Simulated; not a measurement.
# KCaF3 (model cell, started as cubic perovskite with Ca in the octahedra): a soft mode frozen in, part 2 of 3

Which phase does KCaF3 (model cell, started as cubic perovskite with Ca in the octahedra) fall into along its unstable mode, and how much energy does it gain?

DFT LDA, scalar-relativistic, plane waves, PAW.

So far, highest frequency on the path or at a solved wavevector (cm⁻¹): step 2 (response at finite wavevector) 556. Also lowest frequency on the path (cm⁻¹): step 2 -113.

The structure was built from a prototype and need not be the compound's stable phase.

### Step 4. The mode frozen in, largest atomic shift 0.45 Å

The atoms are moved along the unstable eigenvector, the largest shift by 0.45 Å, with the cell fixed.

Input file input.yaml:

```yaml
crystal:
  lattice:
    - [4.3207109843, 4.3207109843, 0.0]
    - [4.3207109843, 0.0, 4.3207109843]
    - [4.3207109843, 0.0, -4.3207109843]
  atoms:
    - { symbol: K, position: [0.0, 0.0, 0.0] }
    - { symbol: K, position: [0.0, 0.5, 0.5] }
    - { symbol: Ca, position: [0.5, 0.25, 0.75] }
    - { symbol: Ca, position: [0.5, 0.75, 0.25] }
    - { symbol: F, position: [0.5736448359, 0.5, 0.5] }
    - { symbol: F, position: [0.4263551641, 0.0, 0.0] }
    - { symbol: F, position: [0.0, -0.0736448359, 0.5] }
    - { symbol: F, position: [0.0, 0.5736448359, 0.0] }
    - { symbol: F, position: [0.4263551641, 0.0736448359, 0.5] }
    - { symbol: F, position: [0.5736448359, 0.4263551641, 0.0] }
kpoints:
  mp_grid: { grid: [6, 6, 6] }
hamiltonian:
  xc: lda
scf:
  occupations: { method: gaussian, width: 0.02 }
output:
  forces: true
  stress: true
  eigenvalues: true
```

On the command line:

```console
> dft run input.yaml --threads 4 --pin off --max-ram 14336MiB --backend cpu --events-out ev --progress --plain --runs-dir out
```

Numbers of over 12 decimals in the logs are rounded to 6 here.

The log of the run:

```text
[...]
Crystal: 10 atoms, lattice volume = 161.323 Å³
Basis set: ecut = 420 eV, 3143 PW (Γ)
Bands: 50, of which v1, the nominal top of the filled ones, is band 40 counted from 1 (39 counted from 0)
Symmetry: 12 space group operations
[...]
k-points: 32 of 216
[...]
k-point 0: bands = [... 36 lower, 1.2794, 1.3292, 1.3292, 1.3447, 7.9472, 10.5074, 10.5074, 10.5703, ... 5 higher]
  k-point 1: bands = [... 36 lower, 1.2017, 1.2589, 1.3196, 1.3196, 8.2560, 10.5445, 10.5445, 10.7132, ... 5 higher]
  k-point 2: bands = [... 36 lower, 1.1113, 1.2102, 1.2491, 1.2491, 9.0670, 10.6706, 10.6706, 10.9044, ... 5 higher]
  k-point 31: bands = [... 36 lower, 1.1610, 1.1610, 1.2742, 1.2742, 10.3272, 10.3272, 10.7989, 10.7989, ... 5 higher]
[key lines of the parts left out:]
SCF converged after 7 iterations
Free energy (F): -11318.540857 eV
Fermi energy:    4.666254 eV
P = ⅓ Tr σ = -1.8430 GPa (-18.430 kbar)
```

The job ended after 4.1 s (4 threads of Arm Neoverse V1, shared host; peak memory 0.57 GiB; 16 s of CPU time).

This step gave:

```
pressure                         : -1.843 GPa
gap on the k-mesh                : 6.562 eV
energy from the undistorted cell : -28.64 meV/atom
```

The energy, extrapolated to zero smearing, is -28.64 meV/atom against the undistorted cell.

The run ends at a pressure of -1.84 GPa, with forces up to 0.027 eV/Å.

### Step 5. Energy along the mode, all amplitudes (two of the runs are shown above)

An imaginary frequency means negative curvature, so the energy should fall and then rise again as anharmonic terms take over.

This step gave:

| Quantity | Value |
| --- | --- |
| depth at the lowest point sampled | 28.64 meV/atom |
| largest atomic shift at that point | 0.45 Å |

The energy from the parent by largest atomic shift:

```
largest atomic shift (Å)  energy from the parent (meV/atom)
                   0.000                                  0
                   0.040                             -0.424
                   0.080                              -1.68
                   0.140                              -4.97
                   0.220                              -11.4
                   0.320                              -20.7
                   0.450                              -28.6
                   0.600                              -16.3
```

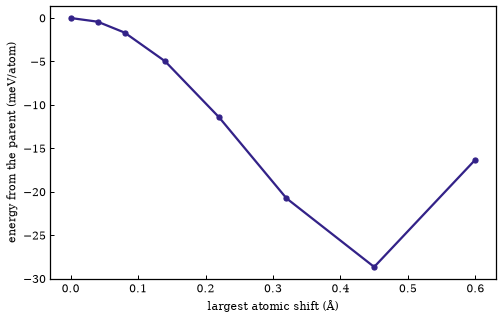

Energy from the parent against largest atomic shift.

Displacement at unit largest shift by atom:

```
atom   x (Å)   y (Å)   z (Å)   size
  K1   0.000   0.000   0.000  0.000
  K2   0.000   0.000   0.000  0.000
 Ca3   0.000   0.000   0.000  0.000
 Ca4   0.000   0.000   0.000  0.000
  F5   0.707   0.707   0.000  1.000
  F6  -0.707  -0.707   0.000  1.000
  F7  -0.707   0.000  -0.707  1.000
  F8   0.707   0.000   0.707  1.000
  F9   0.000  -0.707   0.707  1.000
 F10   0.000   0.707  -0.707  1.000
```

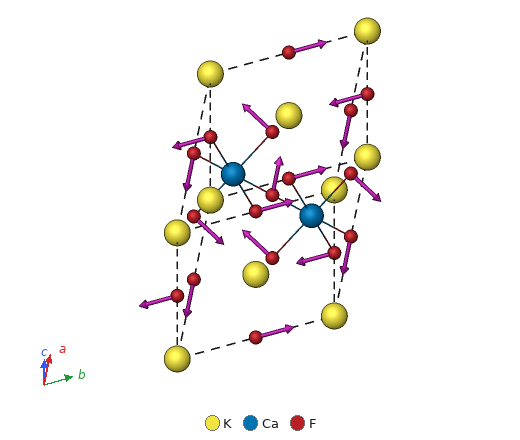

Displacement at unit largest shift as arrows, the longest 1.000 Å. Some periodic images of atoms are drawn too.

The lowest of the steps tried is at 0.45 Å, 28.6 meV/atom below the parent; the bottom of the well need not coincide with a step.

### Step 6. Relaxation from the frozen mode

Starting from the lowest point found, all atoms and the cell are let go, so that strain and other modes of the same symmetry can join in.

input.yaml, as its differences from that of step 4:

```diff
@@ -21,3 +21,3 @@
 scf:
-  occupations: { method: gaussian, width: 0.02 }
+  occupations: { method: fixed }
 output:
@@ -26 +26,6 @@
   eigenvalues: true
+relax:
+  adjacent_minimum: "off"
+  f_tol: 0.002
+  max_steps: 120
+  cell: { stress_tol: 0.03 }
```

The log of the run:

```text
[...]
Crystal: 10 atoms, lattice volume = 161.323 Å³
Basis set: ecut = 420 eV, 3143 PW (Γ)
Bands: 50, of which v1, the nominal top of the filled ones, is band 40 counted from 1 (39 counted from 0)
Symmetry: 12 space group operations
[...]
k-points: 32 of 216
[...]
SCF iter   1: F=—  HF=-11318.642287 eV  |F-HF|=—  |Δ(HF+E_count)|=         —  Δρ=1.75e-2  dr2=3.60e-1  ethr=1.77e-3  ⟨swp⟩=5.7  Hψ=6066  notcnv=0  defer=224
[...]
SCF iter   7: F=-11318.540857 eV  HF=-11318.540857 eV  |F-HF|=3.09e-10  |Δ(HF+E_count)|=   8.68e-9  Δρ=8.88e-7  dr2=1.19e-9  ethr=5.54e-11  ⟨swp⟩=2.0  Hψ=4553  notcnv=0
SCF 1 converged in 7 iterations: F = -11318.540857 eV  dr2 = 1.19e-9
[...]
relax step   1: F+E_penalty+E_count = -11318.54085734 eV  Δ(F+E_penalty+E_count) = +0.000e0 eV  max|allowed force component| = 1.919e-2 eV/Å  Δτ_max = 0.0000 Å  P = -1.843 GPa  Ω = 161.323 Å³  (7 SCF iters, dr2 threshold 1.00e-7 eV, accepted)
Crystal: 10 atoms, lattice volume = 156.442 Å³
Basis set: ecut = 420 eV, 3053 PW (Γ)
[...]
iter 1 solved again at ethr=2.73e-5 eV; its pass at ethr=3.10e-3 eV (dr2=2.18e-2 eV) is discarded
[...]
SCF iter   6: F=-11318.597184 eV  HF=-11318.597184 eV  |F-HF|=6.06e-9  |Δ(HF+E_count)|=   4.15e-7  Δρ=4.70e-6  dr2=3.78e-8  ethr=1.25e-9  ⟨swp⟩=9.9  Hψ=7586  notcnv=0
SCF 2 converged in 6 iterations: F = -11318.597184 eV  dr2 = 3.78e-8
[...]
relax step   2: F+E_penalty+E_count = -11318.59718439 eV  Δ(F+E_penalty+E_count) = -5.633e-2 eV  max|allowed force component| = 1.618e-2 eV/Å  Δτ_max = 0.0244 Å  P = -0.054 GPa  Ω = 156.442 Å³  energy of the carried Pulay correction = +1.964e-2 eV  (6 SCF iters, dr2 threshold 1.00e-6 eV, accepted)
Crystal: 10 atoms, lattice volume = 156.003 Å³
Basis set: ecut = 420 eV, 3041 PW (Γ)
[...]
SCF iter   6: F=-11318.600079 eV  HF=-11318.600079 eV  |F-HF|=2.44e-10  |Δ(HF+E_count)|=   5.03e-9  Δρ=1.57e-6  dr2=4.45e-9  ethr=4.89e-11  ⟨swp⟩=9.5  Hψ=7054  notcnv=0
SCF 3 converged in 6 iterations: F = -11318.600079 eV  dr2 = 4.45e-9
relax step   3: F+E_penalty+E_count = -11318.60007903 eV  Δ(F+E_penalty+E_count) = -2.895e-3 eV  max|allowed force component| = 6.256e-3 eV/Å  Δτ_max = 0.0099 Å  P = +0.050 GPa  Ω = 156.003 Å³  energy of the carried Pulay correction = +2.144e-2 eV  (6 SCF iters, dr2 threshold 3.91e-8 eV, accepted)
[...]
relax step   4: F+E_penalty+E_count = -11318.60014338 eV  Δ(F+E_penalty+E_count) = -6.435e-5 eV  max|allowed force component| = 2.026e-4 eV/Å  Δτ_max = 0.0044 Å  P = +0.011 GPa  Ω = 156.018 Å³  energy of the carried Pulay correction = +2.138e-2 eV  (6 SCF iters, dr2 threshold 6.66e-9 eV, accepted)
[...]
relax step   5: F+E_penalty+E_count = -11318.58370782 eV  Δ(F+E_penalty+E_count) = +1.644e-2 eV  max|allowed force component| = 1.176e-4 eV/Å  Δτ_max = 0.0000 Å  P = -0.202 GPa  Ω = 156.018 Å³  stress off target by 2.94e-1 GPa  SCF on the basis re-selected at this cell (its energy is not comparable with the rows above)  (6 SCF iters)
[...]
relax step   6: F+E_penalty+E_count = -11318.58643181 eV  Δ(F+E_penalty+E_count) = -2.724e-3 eV  max|allowed force component| = 4.734e-5 eV/Å  Δτ_max = 0.0031 Å  P = -0.015 GPa  Ω = 155.476 Å³  energy of the carried Pulay correction = +2.195e-3 eV  (5 SCF iters, dr2 threshold 2.16e-7 eV, accepted)
[...]
relax step   7: F+E_penalty+E_count = -11318.58415064 eV  Δ(F+E_penalty+E_count) = +2.281e-3 eV  max|allowed force component| = 4.859e-5 eV/Å  Δτ_max = 0.0000 Å  P = -0.030 GPa  Ω = 155.476 Å³  stress off target by 4.50e-2 GPa  SCF on the basis re-selected at this cell (its energy is not comparable with the rows above)  (5 SCF iters)
[...]
relax step   8: F+E_penalty+E_count = -11318.58449845 eV  Δ(F+E_penalty+E_count) = -3.478e-4 eV  max|allowed force component| = 4.234e-5 eV/Å  Δτ_max = 0.0004 Å  P = -0.002 GPa  Ω = 155.393 Å³  energy of the carried Pulay correction = +3.354e-4 eV  (5 SCF iters, dr2 threshold 5.07e-9 eV, accepted)
[...]
SCF iter   4: F=-11318.584244 eV  HF=-11318.584244 eV  |F-HF|=3.64e-12  |Δ(HF+E_count)|=  1.26e-10  Δρ=1.20e-7  dr2=1.66e-11  ethr=1.00e-12  ⟨swp⟩=11.9  Hψ=9733  notcnv=0
SCF 9 converged in 4 iterations: F = -11318.584244 eV  dr2 = 1.66e-11
relax step   9: F+E_penalty+E_count = -11318.58424387 eV  Δ(F+E_penalty+E_count) = +2.546e-4 eV  max|allowed force component| = 4.257e-5 eV/Å  Δτ_max = 0.0000 Å  P = -0.003 GPa  Ω = 155.393 Å³  stress off target by 7.16e-3 GPa  SCF on the basis re-selected at this cell (its energy is not comparable with the rows above)  (4 SCF iters)
[...]
SCF converged after 4 iterations
Free energy (F): -11318.584244 eV
[...]
Internal energy: -11318.584244 eV  (E = F + TS)
E sigma→0 (E₀):  -11318.584244 eV
Fermi energy:    1.690586 eV
[...]
--- Forces (eV/Å), atoms counted from 1 ---
  atom   1  K      0.00000000     0.00000000     0.00000000
  atom   2  K     -0.00000000    -0.00000000    -0.00000000
  atom   3  Ca    -0.00000000     0.00000000    -0.00000000
  atom   4  Ca     0.00000000     0.00000000     0.00000000
  atom   5  F      0.00004257     0.00004257    -0.00000000
  atom   6  F     -0.00004257    -0.00004257     0.00000000
  atom   7  F     -0.00004257     0.00000000    -0.00004257
  atom   8  F      0.00004257     0.00000000     0.00004257
  atom   9  F     -0.00000000    -0.00004257     0.00004257
  atom  10  F      0.00000000     0.00004257    -0.00004257
  max |Σ_I F_I| component: 4.34e-19 eV/Å
--- Stress (GPa, compression-positive) ---
       -0.002969       0.002096       0.002096
        0.002096      -0.002969      -0.002096
        0.002096      -0.002096      -0.002969
  P = ⅓ Tr σ = -0.0030 GPa (-0.030 kbar)
--- Band table (eV; the first three rows and the last of 32) ---
  k-point 0: bands = [... 36 lower, 1.5901, 1.5937, 1.5937, 1.6906, 8.4425, 10.9286, 10.9373, 10.9373, ... 6 higher]
  k-point 1: bands = [... 36 lower, 1.4929, 1.5646, 1.5974, 1.5974, 8.7752, 10.9653, 10.9653, 11.0895, ... 6 higher]
  k-point 2: bands = [... 36 lower, 1.3632, 1.4916, 1.5239, 1.5239, 9.6417, 11.0832, 11.0832, 11.1874, ... 6 higher]
  k-point 31: bands = [... 36 lower, 1.4889, 1.4889, 1.5807, 1.5807, 10.7942, 10.7942, 11.1824, 11.1824, ... 6 higher]
--- Relaxed structure (6 steps of the walk, 6 accepted, 3 SCFs on fresh bases) ---
  F+E_penalty+E_count = -11318.58424387 eV   max|allowed force component| = 4.257e-5 eV/Å   (the final SCF, on the basis selected at the relaxed cell)
  cell:  # Å, volume = 155.3934 Å³
    - [4.306187, 4.306187, 6.938893903907228e-18]
    - [4.306187, 0.0, 4.306187]
    - [4.228748, 0.077440, -4.228748]
  atoms:
    - { symbol: K, position: [0, 0, 0] }
    - { symbol: K, position: [-1.3688052427629493e-18, 0.5, 0.500000] }
    - { symbol: Ca, position: [0.500000, 0.25, 0.75] }
    - { symbol: Ca, position: [0.500000, 0.75, 0.250000] }
    - { symbol: F, position: [0.580548, 0.500000, 0.5] }
    - { symbol: F, position: [0.419452, 6.20391100222594e-19, -6.435369650883806e-19] }
    - { symbol: F, position: [-1.734723475976807e-18, -0.080548, 0.500000] }
    - { symbol: F, position: [0.0, 0.580548, 0.0] }
    - { symbol: F, position: [0.419452, 0.080548, 0.500000] }
    - { symbol: F, position: [0.580548, 0.419452, 0.0] }
```

Run time: 34 s. Hardware: 4 threads; peak memory 0.6 GiB; 2.2 min of CPU time.

Relaxation path:

```
step  energy less that of the first step (eV)  largest force component (eV/Å)  pressure (GPa)  volume (Å³)
   1                                   0.0000                          0.0192           -1.84       161.32
   2                                  -0.0563                          0.0162           -0.05       156.44
   3                                  -0.0592                          0.0063            0.05       156.00
   4                                  -0.0593                          0.0002            0.01       156.02
  5*                                  -0.0429                          0.0001           -0.20       156.02
   6                                  -0.0456                          0.0000           -0.01       155.48
  7*                                  -0.0433                          0.0000           -0.03       155.48
   8                                  -0.0436                          0.0000            0.00       155.39
  9*                                  -0.0434                          0.0000            0.00       155.39
```

Relaxation steps marked * repeat the geometry before them on a plane-wave basis chosen anew for their cell, so energy and pressure can jump there.

The run keeps the 12 symmetry operations that it works with, so distortions that break them were not tested.

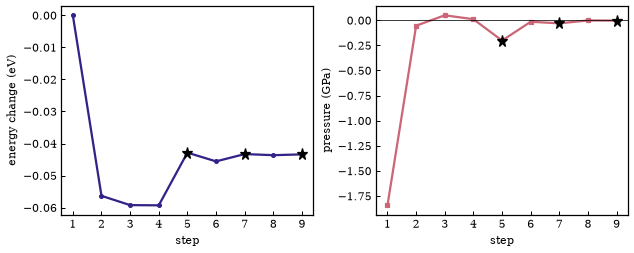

Energy and pressure along the relaxation. Stars mark steps on a basis chosen anew.

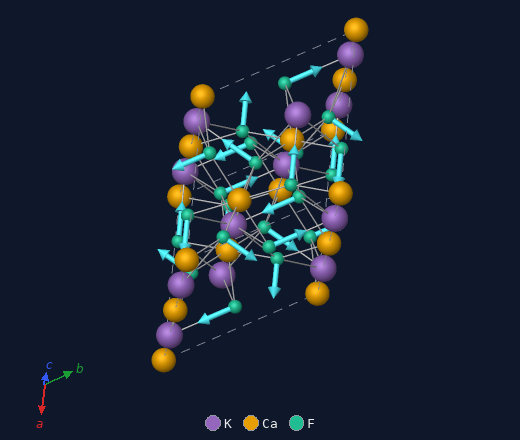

Displacements in the relaxation, exaggerated, measured against the changing cell; the longest in the cell stands for 0.04 Å. Bonds to atoms that aren't drawn are left out. Some periodic images of atoms are drawn too.

```
conventional cell, symmetrised  before   after  change
                         a (Å)   6.110   6.090  -0.3 %
                         b (Å)   6.110   6.090  -0.3 %
                         c (Å)  14.967  14.515  -3.0 %
              volume (Å³/atom)   16.13   15.54  -3.7 %
```

The atoms that moved most (Å, as changes of fractional coordinates times the final cell):

```
atom      dx      dy      dz  length
  F8   0.030   0.000   0.030   0.042
 F10   0.000   0.030  -0.030   0.042
  F7  -0.030   0.000  -0.030   0.042
  F6  -0.030  -0.030   0.000   0.042
  F9   0.000  -0.030   0.030   0.042
  F5   0.030   0.030   0.000   0.042
```

This step gave:

```yaml
pressure: -0.002969 GPa
gap_on_the_k_mesh: 6.752 eV
volume_per_atom: 15.54 Å³
```

The distorted start has space group R-3c; the relaxation ends in R-3c.

### Step 7. The new phase in its own primitive cell

The relaxed structure is symmetrised, reduced to its primitive cell and relaxed tightly, as its phonons need.

Input file input.yaml:

```yaml
crystal:
  lattice:
    - [3.0449341154, 1.7579935312, 4.8382273546]
    - [-3.0449341154, 1.7579935312, 4.8382273546]
    - [0.0, -3.5159870624, 4.8382273546]
  atoms:
    - { symbol: K, position: [0.75, 0.75, 0.75] }
    - { symbol: K, position: [0.25, 0.25, 0.25] }
    - { symbol: Ca, position: [0.5, 0.5, 0.5] }
    - { symbol: Ca, position: [0.0, 0.0, 0.0] }
    - { symbol: F, position: [0.8305480778, 0.25, 0.6694519222] }
    - { symbol: F, position: [0.1694519222, 0.75, 0.3305480778] }
    - { symbol: F, position: [0.6694519222, 0.8305480778, 0.25] }
    - { symbol: F, position: [0.3305480778, 0.1694519222, 0.75] }
    - { symbol: F, position: [0.25, 0.6694519222, 0.8305480778] }
    - { symbol: F, position: [0.75, 0.3305480778, 0.1694519222] }
kpoints:
  mp_grid: { grid: [6, 6, 6] }
hamiltonian:
  xc: lda
scf:
  occupations: { method: fixed }
output:
  forces: true
  stress: true
  eigenvalues: true
relax:
  adjacent_minimum: "off"
  f_tol: 0.001
  max_steps: 60
  cell: { stress_tol: 0.01 }
```

The log of the run:

```text
[...]
Crystal: 10 atoms, lattice volume = 155.393 Å³
Basis set: ecut = 420 eV, 3023 PW (Γ)
Bands: 50, of which v1, the nominal top of the filled ones, is band 40 counted from 1 (39 counted from 0)
Symmetry: 12 space group operations
[...]
k-points: 32 of 216
[...]
- { symbol: Ca, position: [0.500000, 0.500000, 0.500000] }
    - { symbol: Ca, position: [0.0, 0.0, 0.0] }
    - { symbol: F, position: [0.8305480778, 0.250000, 0.6694519222] }
    - { symbol: F, position: [0.169452, 0.750000, 0.330548] }
    - { symbol: F, position: [0.669452, 0.830548, 0.25] }
    - { symbol: F, position: [0.330548, 0.1694519222, 0.750000] }
    - { symbol: F, position: [0.25, 0.669452, 0.830548] }
    - { symbol: F, position: [0.750000, 0.330548, 0.169452] }
[key lines of the parts left out:]
SCF converged after 5 iterations
Free energy (F): -11318.584242 eV
Fermi energy:    1.690585 eV
P = ⅓ Tr σ = -0.0030 GPa (-0.030 kbar)
```

The job ended after 9.7 s (4 threads; peak memory 0.57 GiB).

Little changed from the start: no atom moved by 0.005 Å and no cell edge by 0.1 %.

Numbers from this step:

```yaml
pressure: -0.002979 GPa
direct_gap_on_mesh: 6.752 eV
```

The largest force component left is 0.056 meV/Å and the pressure is -0.003 GPa, within the tolerances set. The cell now holds 15.54 Å³/atom.

[end of part 2 of 3]

[Logs are printed without paths, hosts, clocks, repeated set-up lines and the standing remarks that a program may print on its own settings, such as how far it seeks lower states.]

[Hosts, paths, dates, database ids (printed as entryN), source tags and the programs' standing remarks are cut or masked in the printed files.]
